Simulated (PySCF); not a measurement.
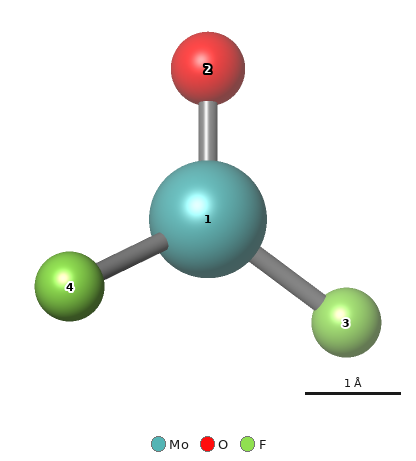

The structure as given in the input (ball-and-stick view, seen at a tilt; atoms are numbered from 1 in the order of the input). Sticks mark near contacts. Bond lengths as drawn: F–Mo 1.86 Å and Mo–O 1.65 Å.

**Frequency calculation of MoOF₂**

- system: MoOF₂
- method: UKS-based PBE0, Mo def2-TZVP with ECP28, O def2-TZVP, F def2-TZVP; non-relativistic Hamiltonian with a scalar-relativistic core potential; density fitting (PySCF 2.14.0)

## Input file
```python
from pyscf import gto, scf, dft
mol = gto.M(atom='''
Mo     0.000000    -0.000000    -0.061797
O      0.000000    -0.000001    -1.710112
F     -1.607011     0.000000     0.873437
F      1.607011     0.000000     0.873437''',
    basis={'Mo': 'def2-TZVP', 'O': 'def2-TZVP', 'F': 'def2-TZVP'},
    ecp={'Mo': 'def2-TZVP'},
    charge=0, spin=0)
mf = dft.UKS(mol, xc='PBE0')
mf.grids.atom_grid = (75, 302)
aux = {'Mo': 'def2-universal-JKFIT', 'O': 'def2-universal-JKFIT', 'F': 'def2-universal-JKFIT'}
mf = mf.density_fit(auxbasis=aux)
mf.conv_tol = 1e-09
mf.diis_space = 10
mf.max_cycle = 60
mf.verbose = 4
mf.kernel()
```

The script is an equivalent of the set-up of the self-consistent field. The run itself was carried out by a driver, which started from the orbitals of the step before it where there was one and computed the further properties.

Command:
```bash
OMP_NUM_THREADS=4 python axn.py task.json out
```

## Log
```
init E= -343.066905964136
  alpha nocc = 20  HOMO = -0.272397297238758  LUMO = -0.124433642893131
  beta  nocc = 20  HOMO = -0.272397221450884  LUMO = -0.124433642893131
  HOMO = -0.272397221451  LUMO = -0.124433642893  gap/eV = 4.02629
cycle= 1 E= -343.066905964116  delta_E= 2.06e-11  |g|= 9.55e-06  |ddm|= 8.28e-06
  alpha nocc = 20  HOMO = -0.272396292306404  LUMO = -0.124432758077962
  beta  nocc = 20  HOMO = -0.27239621943659  LUMO = -0.124432758077962
  HOMO = -0.272396219437  LUMO = -0.124432758078  gap/eV = 4.02629
Extra cycle  E= -343.066905963964  delta_E= 1.52e-10  |g|= 2.3e-05  |ddm|= 1.52e-05
converged SCF energy = -343.066905963964  <S^2> = 0.90078433  2S+1 = 2.1454923
```

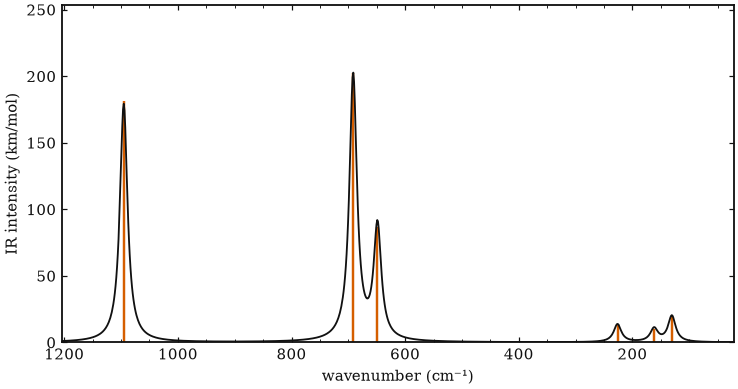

Harmonic infrared spectrum, unscaled: sticks (degenerate modes added up, dark ones marked on the axis) with a Lorentzian envelope of 16 cm⁻¹ full width, scaled to the tallest stick. 6 modes from 131 to 1095 cm⁻¹, none imaginary. The strongest line is at 691 cm⁻¹ (203 km/mol). All modes, in cm⁻¹ (km/mol): 131 (20.0), 162 (10.2), 226 (13.7), 649 (86), 691 (203), 1095 (182).

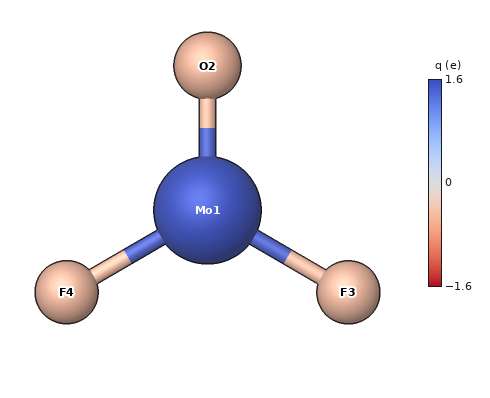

Mulliken charges, as the colour of each atom (ball-and-stick view, seen on its broad side; atoms are numbered from 1 in the order of the input). By element: Mo +1.49, O −0.52 and F −0.48 e.

## Results in brief

```tsv
quantity	value
outcome	converged
total energy	−343.066906 hartree
⟨S²⟩	0.901
HOMO	−7.41 eV
LUMO	−3.39 eV
zero-point energy	0.006730 hartree
dipole moment	0.16 D
wavenumbers, lowest and highest	131 and 1095 cm⁻¹
hardware	4 threads of Arm Neoverse V1, 24 GiB of memory available, shared host
wall time	70 s (CPU time 3.9 min)
peak memory	1.6 GiB
```

## Notes

Checks after the run noted: the SCF density has lower symmetry than the nuclear frame; spin contamination. ⟨S²⟩ is 0.90 against 0.00 for a pure state: the solution is spin-contaminated.
